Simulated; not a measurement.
# Calculations on BNH₃F₃

## 1. Relaxation

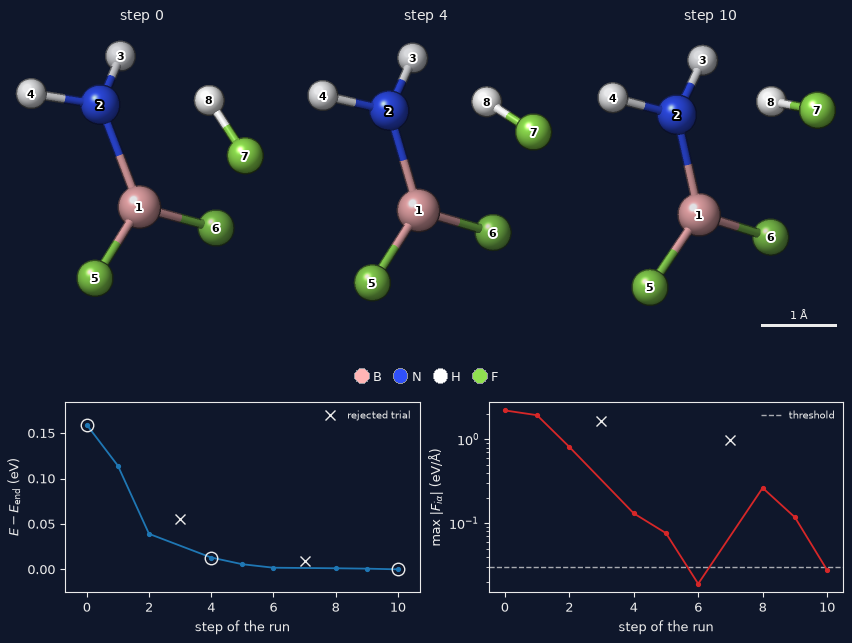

Frames of a relaxation of BNH3F3, marked on the history of the run. A ball-and-stick model, seen from a free direction.

The run was meant to prepare an end point of a later path (reaction) calculation, from a guessed geometry; whether the relaxed structure still is that end point isn't judged here.

The calculation used an electronic-structure code, RHF/def2-SVP.

The input:
```yaml
crystal:
  periodic: [false, false, false]
  atoms:
    - { symbol: B, position_ang: [0.020471, -0.188358, 0.263637] }
    - { symbol: "N", position_ang: [0.01633, -0.197279, 1.738157] }
    - { symbol: H, position_ang: [-0.781864, -0.558295, 2.220632] }
    - { symbol: H, position_ang: [0.879613, -0.345834, 2.220964] }
    - { symbol: F, position_ang: [1.147745, -0.076586, -0.390468] }
    - { symbol: F, position_ang: [-1.097077, -0.353969, -0.395782] }
    - { symbol: F, position_ang: [-0.28149, 2.310443, 0.479201] }
    - { symbol: H, position_ang: [-0.249226, 2.008278, 1.337359] }
basis:
  gaussian: { orbitals: def2-SVP }
hamiltonian:
  xc: hf
relax:
  f_tol: 0.03
  max_steps: 50
output:
  orbitals: {}
```

Command:
```bash
dft run input.yaml --threads 1 --pin off --max-ram 2048MiB --backend cpu --events-out ev --progress --plain --runs-dir out
```

**Describe the path.**

F7 moves most after the best rigid fit: 0.71 Å. By element the largest moves are F 0.71 Å, H 0.28 Å, B 0.23 Å, N 0.19 Å. Some distances before and after: B1–N2 1.475 → 1.409 Å. Over 8 accepted moves (10 points after the start) the energy falls by 0.159 eV. The largest force component goes from 2.2 to 0.028 eV/Å. The line search rejected the trial steps at points 3, 7 of the run, counted from 0. The forces were under the threshold at step 6 (counted from 0), but the run went on from there. Cost: 14 s on 1 thread of Arm Neoverse V2 (shared host), peak memory 0.14 GiB. From step 0 to 4: F7 moves most (0.38 Å), energy −0.146 eV. From step 4 to 10: F7 moves most (0.32 Å), energy −0.013 eV.

| step | E − E(0), eV | largest force component, eV/Å | note |
| --- | --- | --- | --- |
| 0 | 0.0000 | 2.2197 |  |
| 1 | -0.0450 | 1.9482 |  |
| 2 | -0.1200 | 0.8171 |  |
| 3 | -0.1035 | 1.6721 | rejected |
| 4 | -0.1461 | 0.1317 |  |
| 5 | -0.1534 | 0.0764 |  |
| 6 | -0.1573 | 0.0190 |  |
| 7 | -0.1502 | 0.9738 | rejected |
| 8 | -0.1579 | 0.2646 |  |
| 9 | -0.1583 | 0.1180 |  |
| 10 | -0.1591 | 0.0277 |  |

Limits of the set-up: the start holds two separate molecules, 2.3 Å apart at their closest, whose relative position is a soft coordinate and is computed without a dispersion correction; Hartree-Fock leaves out electron correlation.

## 2. Relaxation

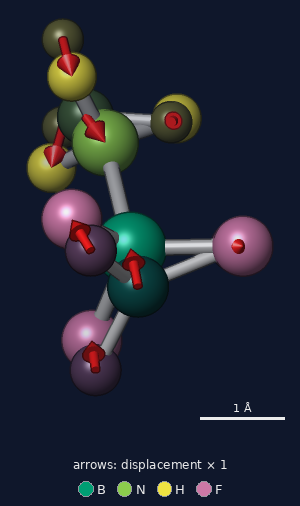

This is a relaxation of BNH₃F₃. The starting structure is drawn faded, the final one solid; red arrows show the displacements, at their true length. The two geometries are superimposed by the best rigid fit.

The picture is a ball-and-stick view, seen from a free direction.

The run was meant to prepare an end point of a later path (reaction) calculation, from a guessed geometry; whether the relaxed structure still is that end point isn't judged here.

Method: RHF/def2-SVP.

Input
```yaml
crystal:
  periodic: [false, false, false]
  atoms:
    - { symbol: B, position_ang: [-0.046128, 0.431855, -0.520424] }
    - { symbol: "N", position_ang: [-0.017939, 0.055885, 2.192269] }
    - { symbol: H, position_ang: [-0.797355, -0.273455, 2.73505] }
    - { symbol: H, position_ang: [0.815998, -0.055036, 2.742604] }
    - { symbol: F, position_ang: [1.134596, -0.012352, -0.831019] }
    - { symbol: F, position_ang: [-1.108207, -0.254405, -0.819134] }
    - { symbol: F, position_ang: [-0.174838, 1.646909, -0.038367] }
    - { symbol: H, position_ang: [-0.151628, 1.058999, 2.012721] }
basis:
  gaussian: { orbitals: def2-SVP }
hamiltonian:
  xc: hf
relax:
  f_tol: 0.03
  max_steps: 50
```

Launched with:
```bash
dft run input.yaml --threads 1 --pin off --max-ram 2048MiB --backend cpu --events-out ev --progress --plain --runs-dir out
```

Question: What did the optimiser do to the structure, and how much energy did it gain?

Answer: H3 moves most after the best rigid fit: 0.71 Å. Largest moves by element: H 0.71 Å, B 0.60 Å, F 0.57 Å, N 0.46 Å. Near-neighbour distances that change, for instance: B1–N2 2.739 → 1.696 Å, B1–F5 1.299 → 1.355 Å, B1–F7 1.314 → 1.355 Å, N2–H8 1.028 → 1.008 Å. New bonds form, among them: B1–N2 (2.74 → 1.70 Å). Among the angles between lasting bonds that change: F5–B1–F6 120.5° → 114.3°. After 7 accepted moves (8 points after the start) the energy has fallen by 15.7 kcal/mol. The largest force component goes from 1.1 to 0.025 eV/Å. The line search rejected the trial step at point 5 of the run, counted from 0.

Limits of the set-up: Hartree-Fock leaves out electron correlation.

## 3. Path

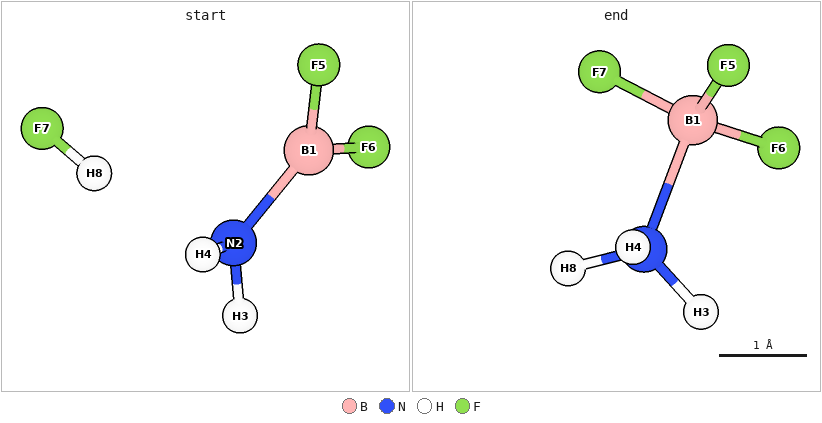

The two relaxed end points of a path for BNH3F3. A ball-and-stick model, seen at a tilt.

These are results of RHF/def2-SVP, not measurements.

Settings: 5 movable images; climbing image; force threshold 0.03 eV/Å; iteration limit 60.

Start:
```xyz
8

B     0.0487   -0.4114    0.2013
N     0.0068   -0.0972    1.5747
H    -0.8136   -0.3067    2.1084
H     0.8510   -0.1029    2.1125
F     1.1857   -0.4124   -0.4507
F    -1.0513   -0.6863   -0.4562
F    -0.3380    2.7323    1.0397
H    -0.2349    1.8830    1.3440
```

End:
```xyz
8

B    -0.0283    0.3977    0.0821
N    -0.0579    0.2532    1.7719
H    -0.7078   -0.4649    2.0499
H     0.8570    0.0110    2.1180
F     1.1391   -0.1880   -0.2789
F    -1.1352   -0.2689   -0.3257
F    -0.0714    1.7344   -0.1357
H    -0.3410    1.1241    2.1922
```

Q: What barrier does the band find between them, and by what path?

A: Forward barrier 22.4 kcal/mol, backward barrier 48.3 kcal/mol, with image 3 at the top; the reaction energy is −26.0 kcal/mol. Breaking: F7–H8 (0.91 → 1.10 at the top → 2.42 Å). Forming: B1–F7 (3.28 → 1.72 at the top → 1.36 Å), N2–H8 (2.01 → 1.33 at the top → 1.01 Å). The band is converged. At the top, the vibrational analysis gives one imaginary mode (1512i cm⁻¹), as a transition state must have.

Energies of the converged images:

| image | path (Å) | E (kcal/mol) |
| --- | --- | --- |
| 0 | 0.00 | 0.0 |
| 1 | 0.55 | 0.5 |
| 2 | 1.10 | 5.3 |
| 3 | 1.66 | 22.4 |
| 4 | 2.09 | -6.4 |
| 5 | 2.51 | -24.0 |
| 6 | 2.94 | -26.0 |

The geometry at the top of the path:

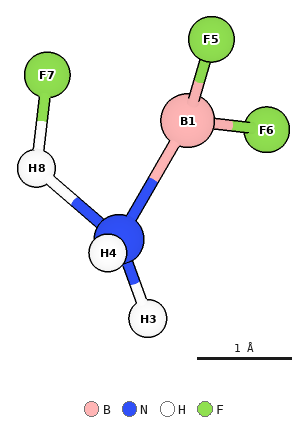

Limits of the set-up: Hartree-Fock leaves out electron correlation.
